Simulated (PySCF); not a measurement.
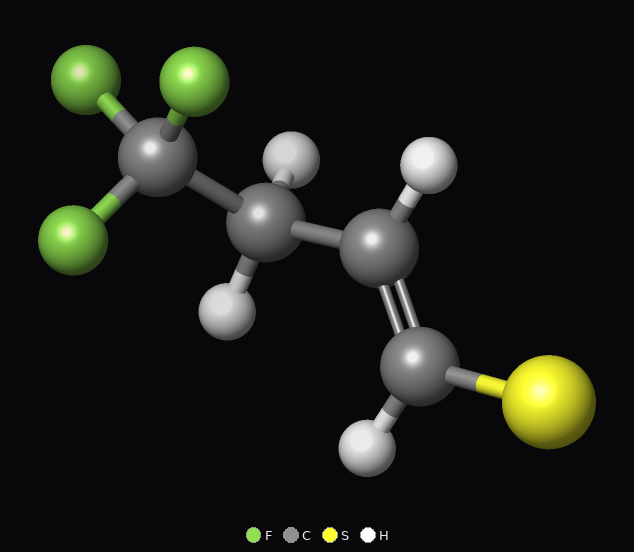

Charge −1, singlet. Geometry: an image of a reaction path computed with GFN2-xTB, not a minimum. Method: PBE0/pcSseg-1, gas phase (PySCF 2.14.0).

Computed properties:

The species is C₄H₄F₃S⁻ (`FC(F)(F)C/C=C/[S-]`).
- HOMO energy (Kohn–Sham orbital): −0.19 eV

The PBE0/pcSseg-1 NMR shielding run behind this (12 atoms in its input) took 16 s on one thread of Arm Neoverse V1, with a peak memory of 0.78 GiB. The host was shared with other jobs, which can slow a run.
